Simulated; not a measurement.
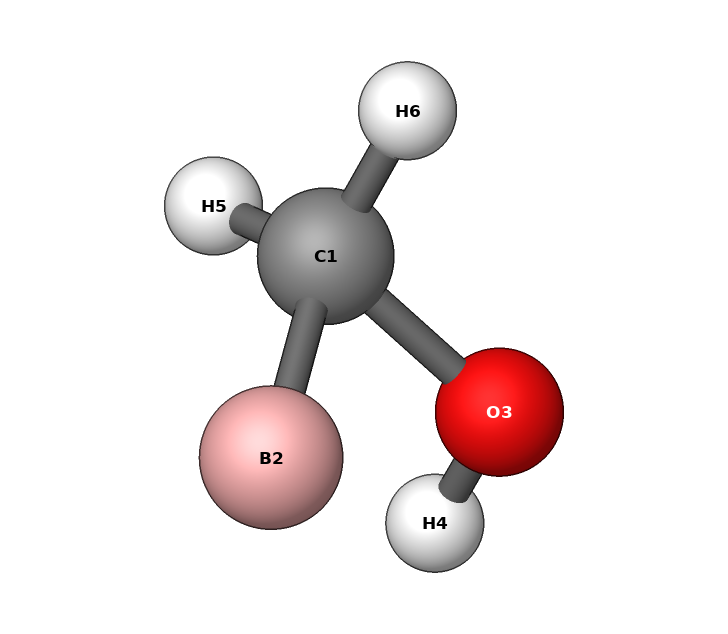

The questions are on Mulliken charges. The computed structure is the end point of a PBE-D4/def2-SVP optimisation. No frequency run is at hand to confirm it as a minimum. Level of theory: RKS PBE-D4/def2-SVP.

List the Mulliken charges.

```tsv
atom	value (e)
C1	0.07
B2	−0.18
O3	−0.23
H4	0.20
H5	0.07
H6	0.08
```

Mulliken values depend strongly on the basis set and can even reverse the polarity of a bond.

Timing: the run behind this (6 atoms in its input) took 17 s of wall time on 2 threads of Arm Neoverse V1. The host was shared with other jobs. The program was a development build.
